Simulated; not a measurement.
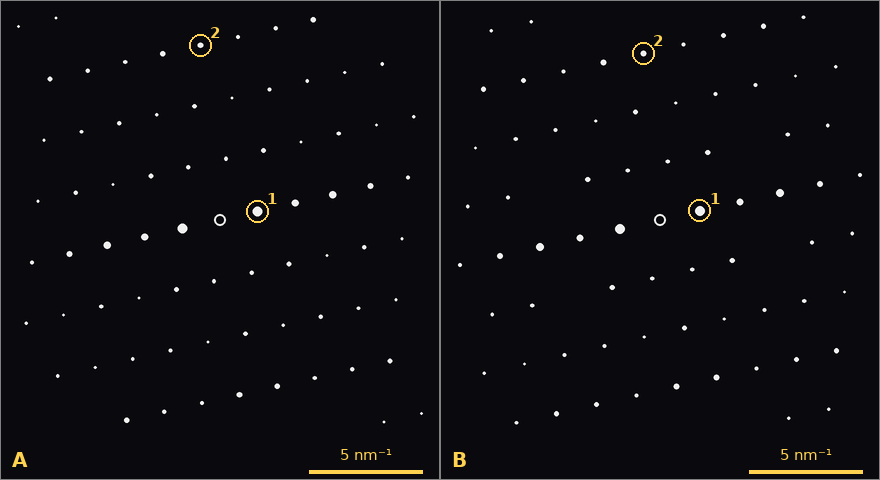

Kinematic electron diffraction patterns (120 kV, B = 0.5 Å², same scale) along [1-10] of the run's own cell, for the start and the end of one relaxation of Si3F2 with the program, DFT PBE, scalar-relativistic, plane waves, PAW. k mesh 10×10×10. The start is a generated model structure, and the relaxation ends in the nearest stationary point of its symmetry, not necessarily the ground state. Spot 1 is -1 -1 0 and spot 2 is -2 -2 -3 in both.

Start structure:

```
Si F
1.0
     0.00000    3.52760    5.49678
     2.48855    0.00000    5.49678
     2.48855    3.52760    0.00000
Si F
3 2
Direct
  0.00000 0.00000 0.00000
  0.33925 0.66075 0.33925
  0.66075 0.33925 0.66075
  0.84694 0.84694 0.15306
  0.15306 0.15306 0.84694
```

Which pattern belongs to the start structure, and which to the relaxed one?

B is the start: its cell gives d(1) = 5.497 Å, d(2) = 1.345 Å and an angle of 83.0°. A is the relaxed structure, with d(1) = 5.847 Å (+6.4 %), d(2) = 1.281 Å (-4.8 %) and 83.7°.

Summarise the relaxation behind the change.

The volume changed by +4.3 % to 20.14 Å³ an atom; with the mean shift removed, the atoms moved by up to 0.09 Å relative to the cell; the space group stayed Fmmm (No. 69); the free energy fell by 31 meV an atom. Relaxed cell: a = 7.001 Å, b = 6.260 Å, c = 4.453 Å, α = 79.67°, β = 61.60°, γ = 38.73°.

The PBE cell relaxation behind this (5 atoms in its input) needed 3.5 min (wall time) on one thread of Intel Xeon 6975P-C (Granite Rapids), with a peak memory of 0.62 GiB. The command was `dft run input.yaml --threads 1 --pin off --max-ram 2560MiB --backend cpu --events-out ev --progress --plain --runs-dir out`. The host was shared, and the program was a development build.
